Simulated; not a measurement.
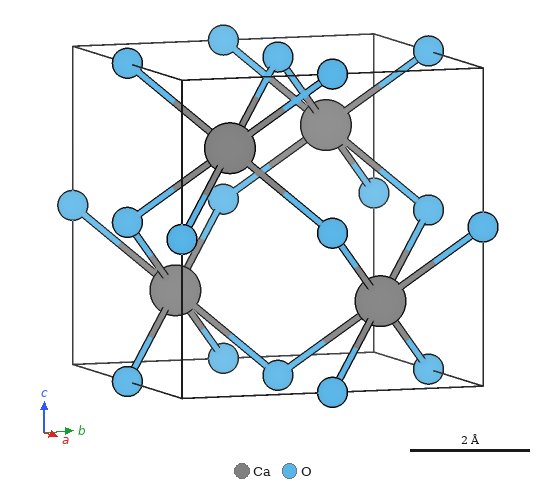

Ball-and-stick representation of a periodic structure, projected slightly off an axis. The edges of the conventional unit cell are marked. Cell: a = 5.43 Å, b = 5.43 Å, c = 5.43 Å, α = 90.00°, β = 90.00°, γ = 90.00°.

Its origin is a structure type filled with these elements by a generator (whether the compound takes this form wasn't checked). Earlier steps of the study may have refined or changed the cell and positions. It went into a calculation with the program.

Question: What is this?

Answer: It has the composition Ca2O3. The lattice is primitive cubic and the space group Pn-3m (No. 224). The cell has 10 atoms, namely 4 Ca, 6 O. The Ca atoms are each bonded to six O at about 2.3 Å. Each O atom is coordinated by four Ca in a tetrahedral arrangement at about 2.3 Å. The bonds build a three-dimensional framework.

Results below were computed with an electronic-structure code, DFT PBE, scalar-relativistic, plane waves, PAW; the settings were a basis cut at 420 eV, an 8×8×8 grid in reciprocal space, Gaussian smearing of 0.1 eV, no spin polarisation.

Question: Is the electronic structure metallic or gapped?

Answer: A metal: bands cross the Fermi level.

Question: What net charge does each kind of atom have (Bader)?

Answer: Ca +1.54 e; O -1.03 e.

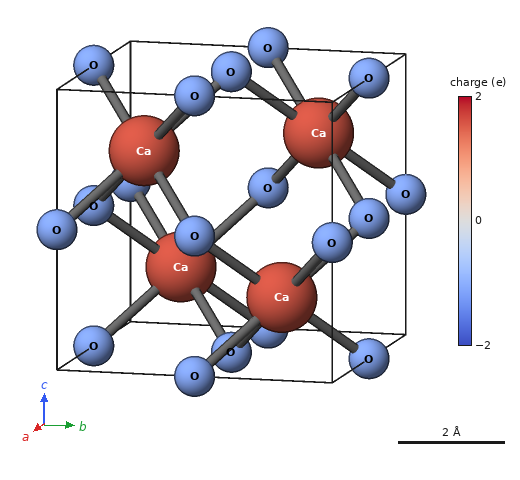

The atoms coloured by those charges. The run's cell of 10 atoms is drawn.

Question: Is the structure in equilibrium?

Answer: Yes. All forces vanish to within 0.01 eV/Å. The pressure is 0.0 GPa, close to zero.

Run time: the PBE single point behind this (10 atoms in its input) took 81 s (wall time) on one thread of Intel Xeon Platinum 8488C (Sapphire Rapids), with a peak memory of 0.79 GiB. The command was `dft run input.yaml --threads 1 --pin off --max-ram 2048MiB --backend cpu --events-out ev --progress --plain --runs-dir out`. The host was shared, and the program was a development build.
